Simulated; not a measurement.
# Band gap in an electric field: WSi₂N₄ bilayer, AB

Runs of a WSi₂N₄ bilayer, AB, by PBE; each point is a run of its own. Spin–orbit coupling is left out.

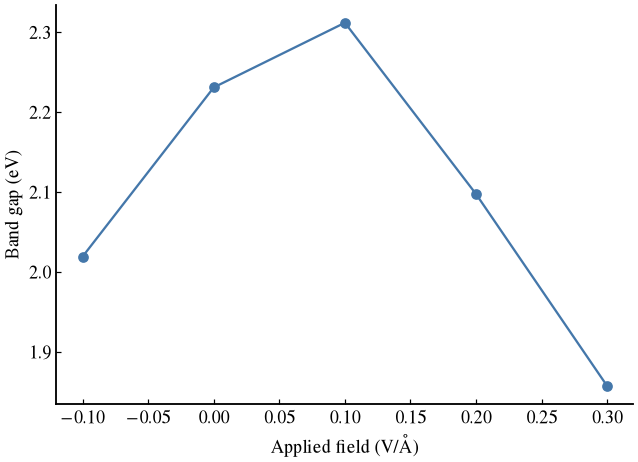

Without a field the gap is 2.23 eV; at 0.3 V/Å it is 1.86 eV.

| Applied field (V/Å) | Band gap (eV) |
| --- | --- |
| −0.1 | 2.02 |
| 0 | 2.23 |
| 0.1 | 2.31 |
| 0.2 | 2.10 |
| 0.3 | 1.86 |

Values given without a source come from calculations.

Measured cost of this study's runs, whether or not they are used above (PBE-D3(BJ), Si2WN4, 14 atoms, k-mesh 18×18×1, cutoff 420 eV), all on 4 threads of Intel Xeon at 2.50GHz (Skylake/Cascade Lake), shared host:

| run | runs | wall time |
| --- | --- | --- |
| SCF, bands and DOS | 1 | 52 s |
| SCF and bands | 4 | 53 to 61 s each |
